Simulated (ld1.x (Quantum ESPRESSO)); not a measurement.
# Pseudopotential generation for promethium: PAW, PBE

Task: generate the file, and judge it by its errors in other configurations, its logarithmic derivatives, its ghosts and its cutoff.

Program: ld1.x (Quantum ESPRESSO) 7.5. Reference atom: PBE, scalar-relativistic, spherical and spin-unpolarised. All values are calculated.

## (1) The atom and the settings

Typed settings, in words:

```json
{"element": "promethium (Pm, Z = 61)", "type": "PAW", "frozen core": "[Kr] 4d10", "valence charge": "15", "reference configuration": "4f5 5s2 5p6 5d0 6s2 6p0", "partial waves": "5s (bound): rcut 1.85, rcutus 2.15 bohr; 6s (bound): rcut 1.85, rcutus 2.15 bohr; 5p (bound): rcut 2.35, rcutus 2.60 bohr; 6p (bound, empty): rcut 2.35, rcutus 2.60 bohr; 5d (bound, empty): rcut 3.20, rcutus 3.75 bohr; 5d channel at 0.75 Ry: rcut 3.20, rcutus 3.75 bohr; 4f (bound): rcut 1.05, rcutus 1.35 bohr; 4f channel at 3.05 Ry: rcut 1.05, rcutus 1.35 bohr", "local potential": "all-electron potential smoothed inside 2.75 bohr (lloc = -1)", "core correction": "Bessel-smoothed model core inside 0.75 bohr", "augmentation charge": "PSQ, radius 0.90 bohr"}
```

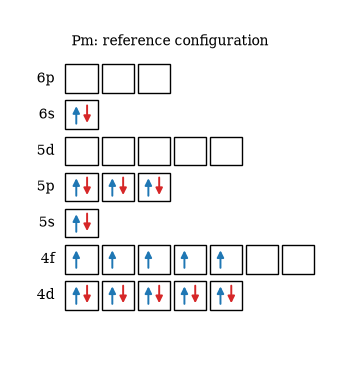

The outer shells as boxes. The arrows follow Hund's rule for the drawing; the calculation itself is spin-unpolarised.

An earlier all-electron run gives the scale for the radii.

All-electron outer shells of the reference configuration (PBE, scalar-relativistic, ld1.x):

```
shell  level (eV)  outermost node (bohr)  outermost maximum (bohr)
   4p     -236.70                   0.31                      0.58
   4d     -122.76                   0.29                      0.60
   5s      -41.87                   0.70                      1.29
   5p      -22.67                   0.75                      1.46
   6s       -3.54                   1.74                      3.72
   4f       -2.15                      –                      0.64
   5d       -1.80                   0.86                      2.20
   6p       -1.22                   2.10                      5.02
```

## (2) Generation

Pm.in

```
 &input
   title='Pm', zed=61., rel=1, dft='PBE', iswitch=3,
   config='[Xe] 4f5 5d0 6s2 6p0',
   nld=4, rlderiv=4.05, eminld=-5.0, emaxld=5.0, deld=0.02
 /
 &inputp
   pseudotype=3, lpaw=.true., tm=.true., lloc=-1, rcloc=2.75,
   nlcc=.true., new_core_ps=.true., rcore=0.75,
   which_augfun='PSQ', rmatch_augfun=0.90,
   file_pseudopw='Pm.UPF', file_wfcaegen='ae.wfc', file_wfcncgen='nc.wfc', file_beta='beta', file_chi='chi', file_wfcusgen='us.wfc'
 /
8
5S  1  0   2.00   0.00  1.85  2.15  0.0
6S  2  0   2.00   0.00  1.85  2.15  0.0
5P  2  1   6.00   0.00  2.35  2.60  0.0
6P  3  1   0.00   0.00  2.35  2.60  0.0
5D  3  2   0.00   0.00  3.20  3.75  0.0
5D  3  2   0.00   0.75  3.20  3.75  0.0
4F  4  3   5.00   0.00  1.05  1.35  0.0
4F  4  3   0.00   3.05  1.05  1.35  0.0
 &test
   configts(1)='4f5 5s2 5p6 5d0 6s2 6p0'
 /
```

On the command line:

```console
ld1.x < Pm.in > Pm.out
```

What the program wrote to Pm.out (without the banner and most projector matrices):

```text
     Program LD1 v.7.5
     --------------------------- All-electron run ----------------------------

     Pm
     scalar relativistic calculation

     atomic number is 61.00
     dft =PBE   lsd =0 sic =0 latt =0  beta=0.20 tr2=1.0E-14
     Exchange-correlation= PBE
                           (   1   4   3   4   0   0   0)
     mesh =1259 r(mesh) = 100.89962 a.u. xmin = -7.00 dx = 0.01250
     1 Ry =  13.60569312 eV, c = 137.03599908

     n l     nl                  e(Ry)          e(Ha)          e(eV)
     1 0     1S 1( 2.00)     -3309.2406     -1654.6203    -45024.5119
     2 0     2S 1( 2.00)      -538.0379      -269.0189     -7320.3782
     2 1     2P 1( 6.00)      -480.4554      -240.2277     -6536.9290
     3 0     3S 1( 2.00)      -117.3281       -58.6640     -1596.3299
     3 1     3P 1( 6.00)       -99.2502       -49.6251     -1350.3677
     4 0     4S 1( 2.00)       -23.3280       -11.6640      -317.3940
     4 1     4P 1( 6.00)       -17.3969        -8.6985      -236.6970
     3 2     3D 1(10.00)       -74.4846       -37.2423     -1013.4152
     5 0     5S 1( 2.00)        -3.0775        -1.5388       -41.8717
     5 1     5P 1( 6.00)        -1.6663        -0.8331       -22.6710
     4 2     4D 1(10.00)        -9.0225        -4.5113      -122.7576
     4 3     4F 1( 5.00)        -0.1582        -0.0791        -2.1523
     5 2     5D 1( 0.00)        -0.1325        -0.0662        -1.8027
     6 0     6S 1( 2.00)        -0.2603        -0.1302        -3.5419
     6 1     6P 1( 0.00)        -0.0897        -0.0448        -1.2198

     final scf error:  5.3E-15 reached in  32 iterations

     Etot =  -20041.139296 Ry,  -10020.569648 Ha, -272673.591103 eV

     Ekin =   21377.325812 Ry,   10688.662906 Ha,  290853.334783 eV
     Encl =  -48731.525912 Ry,  -24365.762956 Ha, -663026.186974 eV
     Eh   =    7770.315099 Ry,    3885.157549 Ha,  105720.522701 eV
     Exc  =    -457.254295 Ry,    -228.627147 Ha,   -6221.261614 eV

     normalization and overlap integrals

     s(1S/1S) =  1.000000  <r> =   0.0232  <r2> =    0.0007  r(max) =   0.0148
     s(2S/2S) =  1.000000  <r> =   0.0990  <r2> =    0.0116  r(max) =   0.0843
     s(2P/2P) =  1.000000  <r> =   0.0871  <r2> =    0.0093  r(max) =   0.0673
     s(3S/3S) =  1.000000  <r> =   0.2605  <r2> =    0.0775  r(max) =   0.2379
     s(3P/3P) =  1.000000  <r> =   0.2588  <r2> =    0.0776  r(max) =   0.2350
     s(4S/4S) =  1.000000  <r> =   0.5929  <r2> =    0.3966  r(max) =   0.5497
     s(4P/4P) =  1.000000  <r> =   0.6278  <r2> =    0.4481  r(max) =   0.5779
     s(3D/3D) =  1.000000  <r> =   0.2362  <r2> =    0.0657  r(max) =   0.1924
     s(5S/5S) =  1.000000  <r> =   1.4405  <r2> =    2.3351  r(max) =   1.2861
     s(5P/5P) =  1.000000  <r> =   1.6938  <r2> =    3.2647  r(max) =   1.4574
     s(4D/4D) =  1.000000  <r> =   0.6882  <r2> =    0.5498  r(max) =   0.6000
     s(4F/4F) =  1.000000  <r> =   1.0687  <r2> =    1.6306  r(max) =   0.6387
     s(5D/5D) =  1.000000  <r> =   3.3295  <r2> =   13.9176  r(max) =   2.2015
     s(6S/6S) =  1.000000  <r> =   4.3769  <r2> =   21.7639  r(max) =   3.7215
     s(6P/6P) =  1.000000  <r> =   6.1009  <r2> =   42.8032  r(max) =   5.0235

     ------------------------ End of All-electron run ------------------------

     --------------------- Generating PAW atomic setup --------------------

      Generating local potential from pseudized AE potential:
      Matching radius rcloc =   2.7500

      Local pseudo, rcloc= 2.757 Estimated cut-off energy=     3.29 Ry

      Computing core charge for nlcc:

       r > 0.75 : true rho core
      Core charge pseudized with two Bessel functions
      Integrated core pseudo-charge :  26.65
      Wfc-us  5S rcutus= 2.147  Estimated cut-off energy=    11.73 Ry
      Wfc-us  6S rcutus= 2.147  Estimated cut-off energy=    23.05 Ry
      Wfc-us  5P rcutus= 2.622  Estimated cut-off energy=    12.37 Ry
      Wfc-us  6P rcutus= 2.622  Estimated cut-off energy=    22.68 Ry
      Wfc-us  5D rcutus= 3.721  Estimated cut-off energy=     8.28 Ry
      Wfc-us  5D rcutus= 3.721  Estimated cut-off energy=    15.41 Ry
      Wfc-us  4F rcutus= 1.335  Estimated cut-off energy=    88.29 Ry
      Wfc-us  4F rcutus= 1.335  Estimated cut-off energy=   149.03 Ry

     Required augmentation: PSQ   radius:    0.900000

     Q pseudized with Bessel functions
     Expected ecutrho=     664.6367 due to l1=  3   l2=  3

     Estimated PAW energy = -568.886062 Ryd

     The PAW screened D coefficients
     2.04663     0.82985     0.00000     0.00000     0.00000     0.00000
     0.00000     0.00000
     0.82985     0.26340     0.00000     0.00000     0.00000     0.00000
     0.00000     0.00000
     0.00000     0.00000    -0.59845     0.04962     0.00000     0.00000
     0.00000     0.00000
     0.00000     0.00000     0.04962    -0.04513     0.00000     0.00000
     0.00000     0.00000
     0.00000     0.00000     0.00000     0.00000    -0.11240     0.03149
     0.00000     0.00000
     0.00000     0.00000     0.00000     0.00000     0.03149    -0.50592
     0.00000     0.00000
     0.00000     0.00000     0.00000     0.00000     0.00000     0.00000
    -5.01616    -4.33462
     0.00000     0.00000     0.00000     0.00000     0.00000     0.00000
    -4.33462    -9.80711

     The PAW descreened D coefficients (US)
    -1.65895    -0.64994     0.00000     0.00000     0.00000     0.00000
     0.00000     0.00000
    -0.64994    -0.32942     0.00000     0.00000     0.00000     0.00000
     0.00000     0.00000
     0.00000     0.00000    -0.25700    -0.39383     0.00000     0.00000
     0.00000     0.00000
     0.00000     0.00000    -0.39383    -0.38802     0.00000     0.00000
     0.00000     0.00000
     0.00000     0.00000     0.00000     0.00000     0.47578     0.02348
     0.00000     0.00000
     0.00000     0.00000     0.00000     0.00000     0.02348    -1.52910
     0.00000     0.00000
     0.00000     0.00000     0.00000     0.00000     0.00000     0.00000
    -2.63813    -3.30468
     0.00000     0.00000     0.00000     0.00000     0.00000     0.00000
    -3.30468    -9.85254

     ------------------- End of pseudopotential generation -------------------

     [... the all-electron block is printed once more ...]


     Computing logarithmic derivative in   4.03657
     Computing logarithmic derivative in   4.03657
     Computing the partial wave expansion
     R is outside the sphere for l=    0 j= 0.00
     R is outside the sphere for l=    0 j= 0.00
     R is outside the sphere for l=    1 j= 0.00
     R is outside the sphere for l=    1 j= 0.00
     R is outside the sphere for l=    2 j= 0.00
     R is outside the sphere for l=    2 j= 0.00
     R is outside the sphere for l=    3 j= 0.00
     R is outside the sphere for l=    3 j= 0.00

     ---------------------- Testing the pseudopotential ----------------------

     Pm
     scalar relativistic calculation

     atomic number is 61.00   valence charge is 15.00
     dft = SLA  PW   PBX  PBC   lsd =0 sic =0 latt =0  beta=0.20 tr2=1.0E-14
     mesh =1259 r(mesh) = 100.89962 xmin = -7.00 dx = 0.01250

     n l     nl             e AE (Ry)        e PS (Ry)    De AE-PS (Ry)
     4 3     4F   1( 5.00)       -0.15819       -0.15830        0.00011
     1 0     5S   1( 2.00)       -3.07751       -3.07760        0.00009
     2 1     5P   1( 6.00)       -1.66629       -1.66637        0.00008
     3 2     5D   1( 0.00)       -0.13249       -0.13254        0.00005
     2 0     6S   1( 2.00)       -0.26032       -0.26036        0.00003
     3 1     6P   1( 0.00)       -0.08965       -0.08968        0.00003

     eps = 5.2E-15  iter =  7

     Etot =  -20041.139296 Ry,  -10020.569648 Ha, -272673.591103 eV
     Etotps =  -568.886071 Ry,    -284.443035 Ha,   -7740.089297 eV

     Ekin =     265.863374 Ry,     132.931687 Ha,    3617.255473 eV
     Encl =    -500.990840 Ry,    -250.495420 Ha,   -6816.327627 eV
     Ehrt =     123.495762 Ry,      61.747881 Ha,    1680.245436 eV
     Ecxc =    -457.254366 Ry,    -228.627183 Ha,   -6221.262578 eV
     (Ecc =     -93.250445 Ry,     -46.625223 Ha,   -1268.736943 eV)

     ---------------------- End of pseudopotential test ----------------------
```

Run time: 2.7 s. Hardware: 1 thread of Neoverse-V1, shared host. This counts the later configuration tests of the new file too.

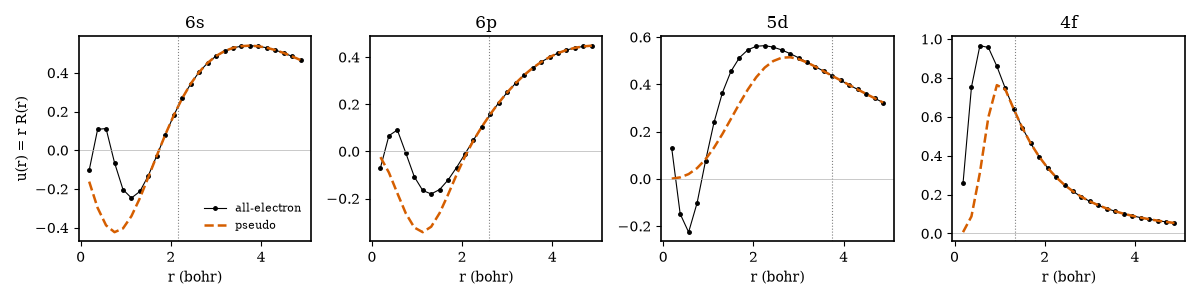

Bound waves of the atom and their pseudo partners (6s, 6p, 5d, 4f), with the matching radii dotted. The curves join 26 sampled radii, too few to resolve the innermost nodes.

[end of part 1 of 2]
